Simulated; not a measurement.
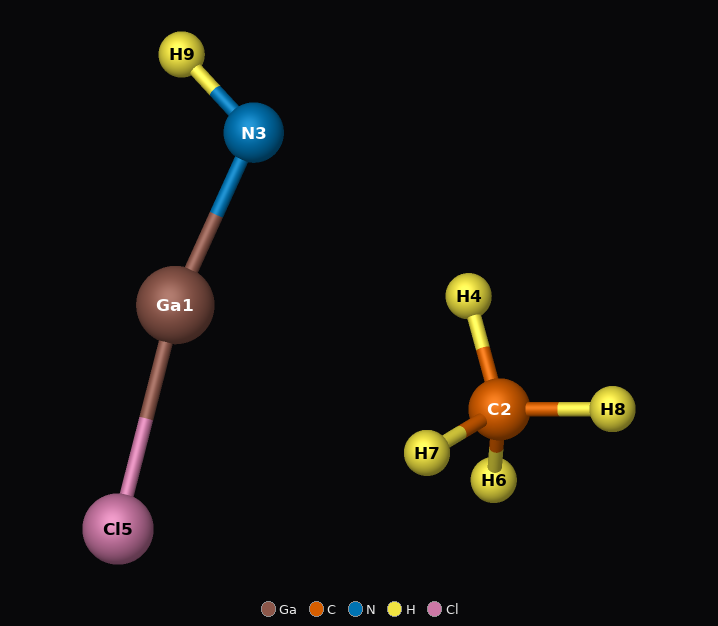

Harmonic vibrations computed with RKS PBE0-D4/def2-TZVP at a stationary point of the same level.

Question: Is this a minimum or a saddle point?

Answer: A minimum: no imaginary frequency, and the lowest mode lies at 64 cm⁻¹.

Question: List the wavenumbers.

Answer: 21 modes: 64, 69, 74, 93, 97, 153, 164, 247, 429, 807, 884, 1328, 1332, 1333, 1555, 1560, 3031, 3148, 3156, 3161, 3500 cm⁻¹.

Run time: the PBE0-D4/def2-TZVP vibrational analysis behind this (9 atoms in its input) needed 93 s of wall time on 4 threads of AMD EPYC 7B13. The host was shared, so the time is rough. The program was a development build.
